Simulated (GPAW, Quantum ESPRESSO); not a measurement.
# NaCl (Fm-3m): the Cl K absorption edge, part 2 of 4

Do two independent programs agree on the Cl K edge of NaCl (Fm-3m)? The same cell and functional are run with XSpectra and with GPAW.

Quantum ESPRESSO 7.5 and GPAW 26.7.0; core-hole supercells, plane-wave PAW PBE.

So far. Step 2 (The field without a hole (Quantum ESPRESSO)): The mesh shows a gap of 5.15 eV, so the hole is first treated in a charged cell, without the excited electron. Step 3 (Spectrum without a core hole, Cl atom 1 (Quantum …): Main maxima below 24 eV (height): 4.9 eV (2.44), 8.9 eV (0.96), 13.2 eV (1.58), 13.9 eV (1.54), 14.9 eV (1.68) and 18.1 eV (0.99). A K edge sees empty p states on the absorber.

The database entry behind the starting cell differs from later determinations by our own check (an axis about 0.4 % short against later determinations), so it need not match the best structure at ambient conditions.

### 6. The atom with a core hole (Quantum ESPRESSO)

Level of this step: all-electron atom with a core hole and its PAW potential, PBE, scalar-relativistic (Quantum ESPRESSO).

The final state has one core electron fewer, so a PAW data set is made for an atom with that hole.

Cl.pbe-nl-kjpaw-1sch.ld1.in

```
&input
   title='Cl', zed=17., rel=1, iswitch=3, dft='PBE',
   config='1s1 2s2 2p6 3s2 3p6 3d-1'
/
&inputp
   file_pseudopw='Cl.pbe-nl-kjpaw-1sch.UPF', author='',
   lpaw=.true.,
   pseudotype=3,
   lloc=2,
   which_augfun='PSQ',
   rmatch_augfun_nc=.true.,
   nlcc=.true.,
   new_core_ps=.true.,
   rcore=1.3,
   tm=.true.,
   zval=8,
   lgipaw_reconstruction=.true., use_paw_as_gipaw=.true.
/
5
3S  1  0  2.00  0.00  1.20  1.30  0.0
3S  1  0  0.00  6.20  1.20  1.30  0.0
3P  2  1  6.00  0.00  1.30  1.60  0.0
3P  2  1  0.00  3.20  1.30  1.60  0.0
3D  3  2  0.00  1.50  1.10  1.10  0.0
```

Launch:

```sh
> ld1.x < Cl.pbe-nl-kjpaw-1sch.ld1.in > Cl.pbe-nl-kjpaw-1sch.ld1.out
```

Output:

```text
     [... banner and references ...]
PAW data will be used for GIPAW calculation
     --------------------------- All-electron run ----------------------------

     Cl
     scalar relativistic calculation

     atomic number is 17.00
     dft =PBE   lsd =0 sic =0 latt =0  beta=0.20 tr2=1.0E-14
     Exchange-correlation= PBE
                           (   1   4   3   4   0   0   0)
     mesh =1157 r(mesh) = 101.16842 a.u. xmin = -7.00 dx = 0.01250
     1 Ry =  13.60569312 eV, c = 137.03599908

     n l     nl                  e(Ry)          e(Ha)          e(eV)
     1 0     1S 1( 1.00)      -215.1942      -107.5971     -2927.8666
     2 0     2S 1( 2.00)       -21.0143       -10.5071      -285.9135
     2 1     2P 1( 6.00)       -16.9251        -8.4626      -230.2781
[...]
final scf error:  9.1E-15 reached in  31 iterations

     Etot =    -714.847720 Ry,    -357.423860 Ha,   -9725.998713 eV

     Ekin =     717.239954 Ry,     358.619977 Ha,    9758.546711 eV
     Encl =   -1746.843497 Ry,    -873.421748 Ha,  -23767.016554 eV
     Eh   =     362.042744 Ry,     181.021372 Ha,    4925.842475 eV
     Exc  =     -47.286922 Ry,     -23.643461 Ha,    -643.371346 eV

     normalization and overlap integrals

     s(1S/1S) =  1.000000  <r> =   0.0894  <r2> =    0.0107  r(max) =   0.0588
     s(1S/2S) = -0.001307
     s(1S/3S) = -0.000421
     s(2S/2S) =  1.000000  <r> =   0.4239  <r2> =    0.2132  r(max) =   0.3471
     s(2S/3S) = -0.000230
     s(2P/2P) =  1.000000  <r> =   0.3781  <r2> =    0.1774  r(max) =   0.2842
     s(2P/3P) = -0.000171
     s(3S/3S) =  1.000000  <r> =   1.4352  <r2> =    2.3991  r(max) =   1.1964
     s(3P/3P) =  1.000000  <r> =   1.6606  <r2> =    3.3290  r(max) =   1.2895

[...]
final scf error:  9.1E-15 reached in  31 iterations

     Etot =    -714.847720 Ry,    -357.423860 Ha,   -9725.998713 eV

     Ekin =     717.239954 Ry,     358.619977 Ha,    9758.546711 eV
     Encl =   -1746.843497 Ry,    -873.421748 Ha,  -23767.016554 eV
     Eh   =     362.042744 Ry,     181.021372 Ha,    4925.842475 eV
     Exc  =     -47.286922 Ry,     -23.643461 Ha,    -643.371346 eV

     normalization and overlap integrals

     s(1S/1S) =  1.000000  <r> =   0.0894  <r2> =    0.0107  r(max) =   0.0588
     s(1S/2S) = -0.001307
     s(1S/3S) = -0.000421
     s(2S/2S) =  1.000000  <r> =   0.4239  <r2> =    0.2132  r(max) =   0.3471
     s(2S/3S) = -0.000230
     s(2P/2P) =  1.000000  <r> =   0.3781  <r2> =    0.1774  r(max) =   0.2842
     s(2P/3P) = -0.000171
     s(3S/3S) =  1.000000  <r> =   1.4352  <r2> =    2.3991  r(max) =   1.1964
     s(3P/3P) =  1.000000  <r> =   1.6606  <r2> =    3.3290  r(max) =   1.2895

     ------------------------ End of All-electron run ------------------------

     ---------------------- Testing the pseudopotential ----------------------

     Cl
     scalar relativistic calculation

     atomic number is 17.00   valence charge is  8.00
     dft = SLA  PW   PBX  PBC   lsd =0 sic =0 latt =0  beta=0.20 tr2=1.0E-14
     mesh =1157 r(mesh) = 101.16842 xmin = -7.00 dx = 0.01250

     n l     nl             e AE (Ry)        e PS (Ry)    De AE-PS (Ry)
     1 0     3S   1( 2.00)       -1.70581       -1.70583        0.00002
     2 1     3P   1( 6.00)       -0.76300       -0.76301        0.00001

     eps = 1.2E-16  iter =  4

     Etot =    -714.847720 Ry,    -357.423860 Ha,   -9725.998713 eV
     Etotps =   -80.606261 Ry,     -40.303131 Ha,   -1096.704054 eV

     Ekin =      52.192744 Ry,      26.096372 Ha,     710.118458 eV
     Encl =    -121.813522 Ry,     -60.906761 Ha,   -1657.357401 eV
     Ehrt =      36.301432 Ry,      18.150716 Ha,     493.906148 eV
     Ecxc =     -47.286915 Ry,     -23.643458 Ha,    -643.371259 eV
     (Ecc =      -0.404578 Ry,      -0.202289 Ha,      -5.504558 eV)

     ---------------------- End of pseudopotential test ----------------------
```

It took 1.5 s on 1 MPI rank of Intel Xeon at 2.50GHz (Skylake/Cascade Lake), shared host; peak memory 0.13 GiB.

Removing the core electron and adding it to the valence shell costs the free atom 2830.3 eV.

### 7. Supercell with FCH, Cl atom 1 (Quantum ESPRESSO)

The holes are 5.6 Å apart. The excited electron is left out and a uniform background balances the charge.

scf.in

```
&control
   calculation='scf', prefix='x', pseudo_dir='../pp', outdir='tmp', tprnfor=.true.
/
&system
   ibrav=0, nat=8, ntyp=3, nbnd=36
   ecutwfc=62, ecutrho=360
   occupations='fixed'
   tot_charge=1
/
&electrons
   conv_thr=8.0e-08, electron_maxstep=120
   mixing_beta=0.5
/
ATOMIC_SPECIES
Cl0 1.0 Cl.pbe-nl-kjpaw-1sch.UPF
Cl 1.0 Cl.pbe-nl-kjpaw.UPF
Na 1.0 Na.pbe-spnl-kjpaw.UPF
CELL_PARAMETERS angstrom
  0.00000000 -5.62000000 0.00000000
  -5.62000000 0.00000000 0.00000000
  0.00000000 0.00000000 -5.62000000
ATOMIC_POSITIONS crystal
Cl0  0.50000000 0.50000000 0.50000000
Cl   0.00000000 0.50000000 0.00000000
Cl   0.50000000 0.00000000 0.00000000
Cl   0.00000000 0.00000000 0.50000000
Na   0.00000000 0.00000000 0.00000000
Na   0.50000000 0.00000000 0.50000000
Na   0.00000000 0.50000000 0.50000000
Na   0.50000000 0.50000000 0.00000000
K_POINTS automatic
3 3 3 0 0 0
```

Launch:

```sh
> OMP_NUM_THREADS=1 mpirun --oversubscribe --bind-to none -np 4 pw.x -nk 4 -in scf.in > scf.out
```

Output:

```text
     [... banner and references ...]
[banner, memory and clock lines left out]
using ibrav=0 with symmetry is DISCOURAGED, use correct ibrav instead

     G-vector sticks info

     bravais-lattice index     =            0
     lattice parameter (alat)  =      10.6203  a.u.
     unit-cell volume          =    1197.8586 (a.u.)^3
     number of atoms/cell      =            8
     number of atomic types    =            3
     number of electrons       =        64.00
     number of Kohn-Sham states=           36
     kinetic-energy cutoff     =      62.0000  Ry
     charge density cutoff     =     360.0000  Ry
     scf convergence threshold =      8.0E-08
     mixing beta               =       0.5000
     number of iterations used =            8  plain     mixing
     Exchange-correlation= SLA  PW   PBX  PBC
                           (   1   4   3   4   0   0   0)

     celldm(1)=  10.620261  celldm(2)=   0.000000  celldm(3)=   0.000000
     celldm(4)=   0.000000  celldm(5)=   0.000000  celldm(6)=   0.000000

     crystal axes: (cart. coord. in units of alat)
               a(1) = (   0.000000  -1.000000   0.000000 )
               a(2) = (  -1.000000   0.000000   0.000000 )
               a(3) = (   0.000000   0.000000  -1.000000 )

     reciprocal axes: (cart. coord. in units 2 pi/alat)
               b(1) = ( -0.000000 -1.000000 -0.000000 )
               b(2) = ( -1.000000 -0.000000 -0.000000 )
               b(3) = ( -0.000000 -0.000000 -1.000000 )

     PseudoPot. #1 for Cl:     Pseudo is Projector augmented-wave + core cor, Zval =  8.0

     PseudoPot. #2 for Cl:     Pseudo is Projector augmented-wave + core cor, Zval =  7.0

[...]
Davidson diagonalization with overlap
     ethr =  1.59E-08,  avg # of iterations =  3.0

     total energy              =    -756.71962420 Ry
     estimated scf accuracy    <       0.00000065 Ry

     iteration #  7     ecut=    62.00 Ry     beta= 0.50
     Davidson diagonalization with overlap
     ethr =  1.02E-09,  avg # of iterations =  4.0

     End of self-consistent calculation

          k =-0.0000-0.0000-0.0000 (  9843 PWs)   bands (ev):

   -47.9121 -47.9113 -47.9113 -46.6647 -19.9171 -19.9171 -19.9171 -19.7892
   -19.7892 -19.7892 -19.7876 -19.7876 -19.7876 -18.5862 -18.5862 -18.5862
   -17.4037 -10.9531 -10.6596 -10.6596  -4.5936  -4.5936  -4.5936   0.2517
     0.2517   0.2517   0.9564   0.9564   0.9564   1.4771   1.4771   1.4771
     6.0201   8.5007   8.5007   9.2173

     [... bands of 3 further k-points ...]

     highest occupied, lowest unoccupied level (ev):     1.4771    6.0201

!    total energy              =    -756.71962445 Ry
     total all-electron energy =     -4784.440482 Ry
     estimated scf accuracy    <       0.00000005 Ry

     The total energy is the sum of the following terms:
     one-electron contribution =    -327.67634095 Ry
     hartree contribution      =     190.69402097 Ry
     xc contribution           =     -87.29911127 Ry
     ewald contribution        =    -284.36158603 Ry
     one-center paw contrib.   =    -248.07660717 Ry

     convergence has been achieved in   7 iterations

     Forces acting on atoms (cartesian axes, Ry/au):

     atom    1 type  1   force =    -0.00000000   -0.00000000   -0.00000000
     atom    2 type  2   force =    -0.00000000   -0.00000000   -0.00000000
     atom    3 type  2   force =    -0.00000000   -0.00000000   -0.00000000
[...]
atom    7 type  3   force =    -0.00000000   -0.00000000   -0.00000000
     atom    8 type  3   force =    -0.00000000   -0.00000000   -0.00000000

     Total force =     0.000000     Total SCF correction =     0.000000

     XML data file, charge density, pseudopotentials, collected wavefunctions
```

It took 44 s on 4 MPI ranks; peak memory 0.17 GiB; 1.9 min of CPU time.

Energy with the hole: -65095.629 eV, cores included.

### 8. Spectrum with FCH, Cl atom 1 (Quantum ESPRESSO)

The Lanczos recursion gives the spectrum without computing empty bands; each polarisation needs a run of its own on the full k mesh. xe0 is set between filled and empty states, and states below it are cut. The file of filecore holds the core orbital, taken from the hole-free data set.

xspectra.in

```
&input_xspectra
   calculation='xanes_dipole', edge='K'
   prefix='x', outdir='tmp', xiabs=1, xe0=3.7486
   xonly_plot=.false., x_save_file='xanes.sav'
   xniter=3000, xcheck_conv=20, xerror=0.005
   xcoordcrys=.false., xepsilon(1)=1, xepsilon(2)=0, xepsilon(3)=0
/
&plot
   xnepoint=413, xemin=-10, xemax=45, terminator=.true., cut_occ_states=.true.
   xgamma=0.4
/
&pseudos
   filecore='../Cl.wfc'
/
&cut_occ
   cut_desmooth=0.1, cut_stepl=0.05, cut_stepu=0.05, cut_ierror=1e-5
/
4 4 4 0 0 0
```

Launch:

```sh
> OMP_NUM_THREADS=1 mpirun --oversubscribe --bind-to none -np 4 xspectra.x -nk 4 -in xspectra.in > xspectra.out
```

Output:

```text
     [... banner and references ...]
Reading input_file

     calculation: xanes_dipole

     xepsilon  [cartesian coordinates]:   1.000000   0.000000   0.000000

     xonly_plot: FALSE
        => complete calculation: Lanczos + spectrum plot

     filecore (core-wavefunction file): ../Cl.wfc

     main plot parameters:
        cut_occ_states: TRUE
        gamma_mode:  constant
        -> using xgamma [eV]:  0.40
        xemin [eV]: -10.00
        xemax [eV]:  45.00
        xnepoint:  413
        xe0 [eV]:   3.748600 (energy zero read in input file)

     WARNING: variable ef_r is obsolete

                      Reading SCF save directory: x.save

     tmp/x.save/

     Exchange-correlation= PBE
                           (   1   4   3   4   0   0   0)

     G-vector sticks info

                           Getting the Fermi energy

     From SCF save directory:
        ehomo [eV]:    1.4771 (highest occupied level)
        elumo [eV]:    6.0201 (lowest occupied level)
        ef    [eV]:    1.4771

     -> ef (in eV) will be written in x_save_file

                           Energy zero of the spectrum

     -> ef will NOT be used as energy zero of the spectrum
       (because xe0 read in input file)

     G-vector sticks info

     bravais-lattice index     =            0
     lattice parameter (alat)  =      10.6203  a.u.
     unit-cell volume          =    1197.8586 (a.u.)^3
     number of atoms/cell      =            8
     number of atomic types    =            3
     number of electrons       =        64.00
     number of Kohn-Sham states=           36
     kinetic-energy cutoff     =      62.0000  Ry
     charge density cutoff     =     360.0000  Ry
     Exchange-correlation= PBE
                           (   1   4   3   4   0   0   0)

     celldm(1)=  10.620261  celldm(2)=   0.000000  celldm(3)=   0.000000
     celldm(4)=   0.000000  celldm(5)=   0.000000  celldm(6)=   0.000000

     crystal axes: (cart. coord. in units of alat)
               a(1) = (   0.000000  -1.000000   0.000000 )
               a(2) = (  -1.000000   0.000000   0.000000 )
               a(3) = (   0.000000   0.000000  -1.000000 )

     reciprocal axes: (cart. coord. in units 2 pi/alat)
               b(1) = ( -0.000000 -1.000000 -0.000000 )
               b(2) = ( -1.000000 -0.000000 -0.000000 )
               b(3) = ( -0.000000 -0.000000 -1.000000 )

     PseudoPot. #1 for Cl:     Pseudo is Projector augmented-wave + core cor, Zval =  8.0

     PseudoPot. #2 for Cl:     Pseudo is Projector augmented-wave + core cor, Zval =  7.0

     PseudoPot. #3 for Na:     Pseudo is Projector augmented-wave + core cor, Zval =  9.0

     atomic species   valence    mass     pseudopotential
     Cl0               8.00     1.00000     Cl( 1.00)
     Cl                7.00     1.00000     Cl( 1.00)
     Na                9.00     1.00000     Na( 1.00)

     48 Sym. Ops., with inversion, found

   Cartesian axes

     site n.     atom                  positions (alat units)
         1        Cl0    tau(   1) = (  -0.5000000  -0.5000000  -0.5000000  )
         2        Cl     tau(   2) = (  -0.5000000   0.0000000   0.0000000  )
         3        Cl     tau(   3) = (   0.0000000  -0.5000000   0.0000000  )
         4        Cl     tau(   4) = (   0.0000000   0.0000000  -0.5000000  )
         5        Na     tau(   5) = (   0.0000000   0.0000000   0.0000000  )
         6        Na     tau(   6) = (   0.0000000  -0.5000000  -0.5000000  )
         7        Na     tau(   7) = (  -0.5000000   0.0000000  -0.5000000  )
         8        Na     tau(   8) = (  -0.5000000  -0.5000000   0.0000000  )

     number of k points=    64
                       cart. coord. in units 2pi/alat
        k(    1) = (  -0.0000000  -0.0000000  -0.0000000), wk =   0.0312500
        k(    2) = (  -0.0000000  -0.0000000  -0.2500000), wk =   0.0312500
        k(    3) = (  -0.0000000  -0.0000000  -0.5000000), wk =   0.0312500
        k(    4) = (  -0.0000000  -0.0000000  -0.7500000), wk =   0.0312500
        k(    5) = (  -0.2500000  -0.0000000  -0.0000000), wk =   0.0312500
[...]
k(   62) = (  -0.7500000  -0.7500000  -0.2500000), wk =   0.0312500
        k(   63) = (  -0.7500000  -0.7500000  -0.5000000), wk =   0.0312500
        k(   64) = (  -0.7500000  -0.7500000  -0.7500000), wk =   0.0312500

     Dense  grid:   138217 G-vectors     FFT dimensions: (  72,  72,  72)

     Smooth grid:    78997 G-vectors     FFT dimensions: (  54,  54,  54)

     The potential is recalculated from file :
     tmp/x.save/charge-density

     Starting wfcs are   36 atomic wfcs
     Checking if some PAW data can be deallocated...

               Reading core wavefunction file for the absorbing atom

     ../Cl.wfc successfully read

                              Attributing the PAW radii
                     for the absorbing atom [units: Bohr radius]

        PAW proj 1: r_paw(l= 0)= 1.95  (1.5*r_cut)
        PAW proj 2: r_paw(l= 0)= 1.95  (1.5*r_cut)
        PAW proj 3: r_paw(l= 1)= 2.40  (1.5*r_cut)
        PAW proj 4: r_paw(l= 1)= 2.40  (1.5*r_cut)

        NB: The calculation will not necessary use all these r_paw values.
            - For a edge in the electric-dipole approximation,
              only the r_paw(l=1) values are used.
            - For a K edge in the electric-quadrupole approximation,
              only the r_paw(l=2) values are used.

            - For a L2 or L3 edge in the electric-quadrupole approximation,

              all projectors (s, p and d) are used.

                          Starting XANES calculation
                     in the electric dipole approximation

     Method of calculation based on the Lanczos recursion algorithm
        - STEP 1: Construction of a kpoint-dependent Lanczos basis,
          in which the Hamiltonian is tridiagonal (each 'iter'
          corresponds to the calculation of one more Lanczos vector)
        - STEP 2: Calculation of the cross-section as a continued fraction
          averaged over the k-points.

     ... Begin STEP 1 ...

        Radial transition matrix element(s) used in the calculation of the
        initial vector of the Lanczos basis (|tilde{phi}_abs> normalized)
        | For PAW proj. (l=1) #1: radial matrix element =   0.018887608
        | For PAW proj. (l=1) #2: radial matrix element =   0.026028373

NB: the    16 k-point are not all listed below because npool=  4
        |-------------------------------------------------------------
        ! k-point #     1:  (-0.0000, -0.0000, -0.0000),  0.0312,   1
        |-------------------------------------------------------------
 okvan= T
        |   Norm of the initial Lanczos vector: 0.17935448E-01
        |   Estimated error at iter     20:   1.00492284
        |   Estimated error at iter     40:   0.66289927
        |   Estimated error at iter     60:   0.54943940
        |   Estimated error at iter     80:   0.36050852
        |   Estimated error at iter    100:   0.28449601
[...]
!   => CONVERGED at iter    220 with error=  0.00069584
        |-------------------------------------------------------------
        ! k-point #     2:  (-0.0000, -0.0000, -0.2500),  0.0312,   1
        |-------------------------------------------------------------
 okvan= T
        |   Norm of the initial Lanczos vector: 0.17936188E-01
[...]
!   => CONVERGED at iter    420 with error=  0.00328066
        |-------------------------------------------------------------
     [... 13 further k-points ...]
        ! k-point #    16:  (-0.7500, -0.0000, -0.7500),  0.0312,   1
        |-------------------------------------------------------------
 okvan= T
        |   Norm of the initial Lanczos vector: 0.17936802E-01
[...]
|   Estimated error at iter    800:   0.01289044
        |   Estimated error at iter    820:   0.01090092
        |   Estimated error at iter    840:   0.00534220
        !   => CONVERGED at iter    860 with error=  0.00386393

     Results of STEP 1 successfully written in x_save_file
     x_save_file name:
     ->  xanes.sav
     x_save_file version:  2

     ... End STEP 1 ...

     ... Begin STEP 2 ...

     The spectrum is calculated using the following parameters:
        xe0 [eV]:    3.7486
        the occupied states are elimintate from the spectrum
        xemin [eV]: -10.00
        xemax [eV]:  45.00
        xnepoint:  413
        constant broadening parameter [eV]:    0.400
        Core level energy [eV]:  -2822.
         (from electron binding energy of neutral atoms in X-ray data booklet)

     Cross-section successfully written in xanes.dat

     ... End STEP 2 ...

                                END JOB XSpectra
```

It took 3.9 min on 4 MPI ranks; peak memory 0.14 GiB; 11 min of CPU time.

The Cl K spectrum, Cl atom 1, full core hole (charged cell) (energy from the lowest empty level; intensity scaled to a mean of 1 over the first 20 eV; the points at xe0, where the cut of filled states can leave a spike, are interpolated):

```csv
E (eV),intensity
-2.0,0.04
-0.5,0.07
1.0,0.24
2.5,0.99
4.0,1.74
5.5,1.65
7.0,0.51
8.5,0.61
10.0,0.75
11.5,1.03
13.0,1.49
14.5,1.53
16.0,1.01
17.5,0.73
19.0,0.76
20.5,0.69
22.0,0.79
23.5,1.43
25.0,1.11
26.5,1.17
28.0,1.26
29.5,1.11
31.0,0.98
```

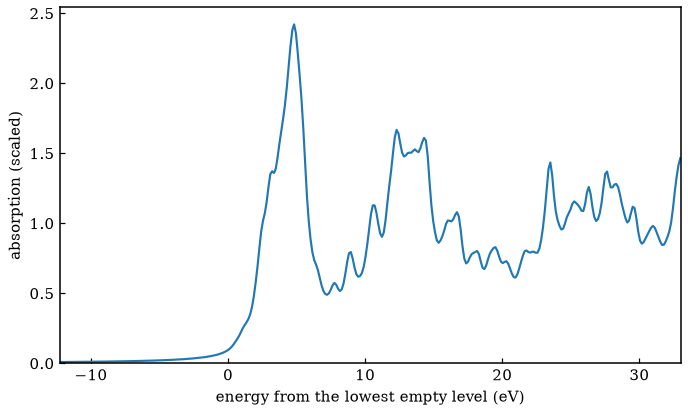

The Cl K edge, Cl atom 1, full core hole (charged cell): main maxima at 4.8, 12.3 and 14.3 eV.

Main maxima below 24 eV (height): 4.8 eV (2.42), 10.6 eV (1.13), 12.3 eV (1.67), 14.3 eV (1.61), 16.7 eV (1.08) and 23.5 eV (1.43). 

The hole costs E(hole) − E(ground) = 2831.28 eV, and the lowest empty level of the hole cell lies at 6.02 eV, which puts the zero at 2837.30 eV. One term is added: -17.92 eV, since the hole is spin-paired here and a spin-polarised one costs that much less in the free atom (computed apart). The photon energy is then 2819.38 eV. The functional and the charged cell's background leave an error of a few eV in such absolute values.

(Continued in part 3 of 4.)

[Banner, clock and machine lines of the logs are left out without a mark of their own.]

[Logs are printed without paths, hosts, clocks, repeated set-up lines and the standing remarks that a program may print on its own settings, such as how far it seeks lower states.]

[Hosts, paths, dates, database ids (printed as entryN), source tags and the programs' standing remarks are cut or masked in the printed files.]

[Lists of maxima count a maximum above −3 eV only where it reaches 4 % of the highest in the window and stands out from its surroundings by 2 % of it (1.5 % where it reaches 55 %); shoulders and weaker maxima are passed over, and of the rest the first, up to two pre-edge ones and the few strongest are named.]
